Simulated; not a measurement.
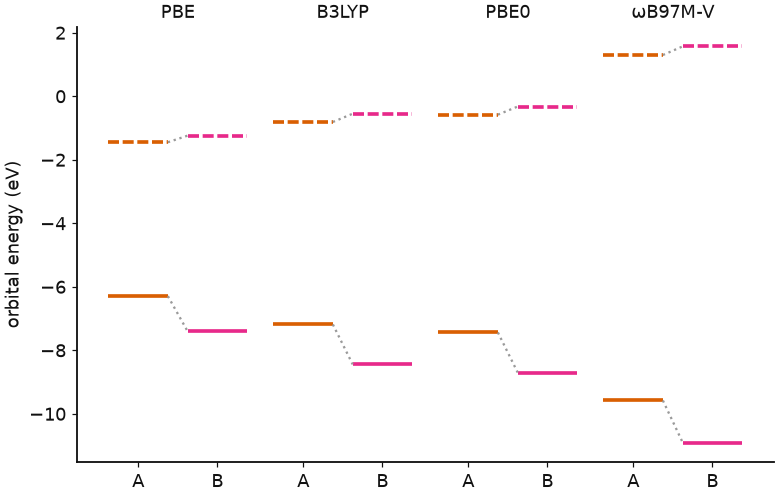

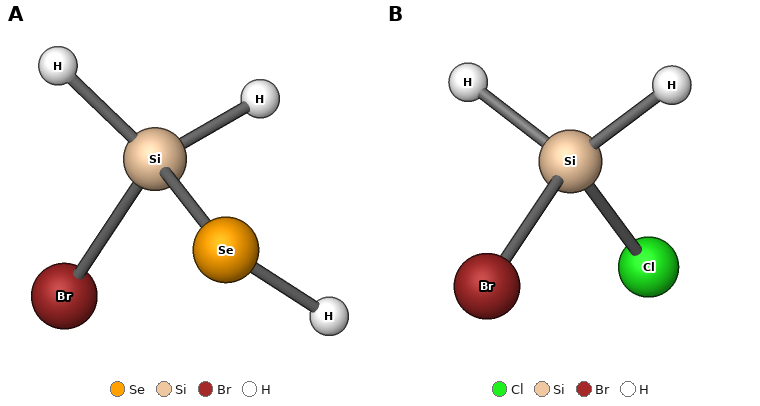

One change: A, SiH₃SeBr (SMILES [SeH][SiH2]Br), becomes B, SiH₂BrCl (SMILES Cl[SiH2]Br). SeH on Si is replaced by Cl. HOMO (solid) and LUMO (dashed) computed in def2-TZVPP at PBE0-D4/def2-TZVP geometries, both minima by their frequencies, gas phase. Empty levels above zero depend strongly on the basis.

> What does the change do to HOMO and LUMO?

PBE: the HOMO falls by 1.11 eV, the LUMO rises by 0.21 eV, and the separation goes from 4.84 to 6.17 eV. B3LYP: the HOMO falls by 1.26 eV, the LUMO rises by 0.26 eV, and the separation goes from 6.38 to 7.89 eV. PBE0: the HOMO falls by 1.26 eV, the LUMO rises by 0.26 eV, and the separation goes from 6.86 to 8.38 eV. ωB97M-V: the HOMO falls by 1.33 eV, the LUMO rises by 0.27 eV, and the separation goes from 10.88 to 12.48 eV.

> Do the functionals agree on the effect?

They agree on the direction for both levels; the HOMO shift lies between −1.33 and −1.11 eV and the LUMO shift between 0.21 and 0.27 eV, while the separations themselves differ by up to 6.3 eV between functionals.
